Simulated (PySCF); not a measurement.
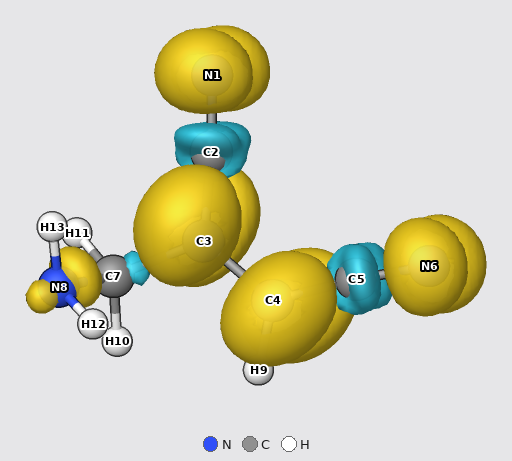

*C5H5N3 (SMILES N#C/C(=C\[C]=[N-])CN) (charge −1, doublet). Isosurfaces of the spin density (α minus β) at +0.015 (yellow) and −0.015 e/Å³ (cyan), seen across its widest extent.*

Geometry: GFN2-xTB.

All numbers below come from UKS B3LYP, pcH-1 on C H N, non-relativistic, mean-field spin-orbit, GIAO in PySCF.

```xyz
13

N     0.5294    2.2578   -1.6389
C     0.4393    1.2437   -1.0650
C     0.2325    0.0528   -0.4177
C     1.2338   -0.6566    0.2835
C     2.5433   -0.2931    0.4137
N     3.6736   -0.0401    0.5721
C    -1.1880   -0.4441   -0.3673
N    -1.9886    0.1188    0.7411
H     0.9469   -1.5912    0.7598
H    -1.2068   -1.5338   -0.2404
H    -1.7229   -0.1936   -1.2911
H    -1.4828   -0.0500    1.6091
H    -2.0141    1.1298    0.6232
```

**Where is the unpaired spin?**

The unpaired spin (1 electron) lies mostly on C4 (about 0.2), C3 (about 0.2), N1 (about 0.2) and N6 (about 0.2), in electrons by Hirshfeld's partition.

The PySCF run behind this (13 atoms in its input) needed 52 s of wall time on one thread of Arm Neoverse V1, with a peak memory of 0.92 GiB. The host was shared with other jobs, which can slow a run.
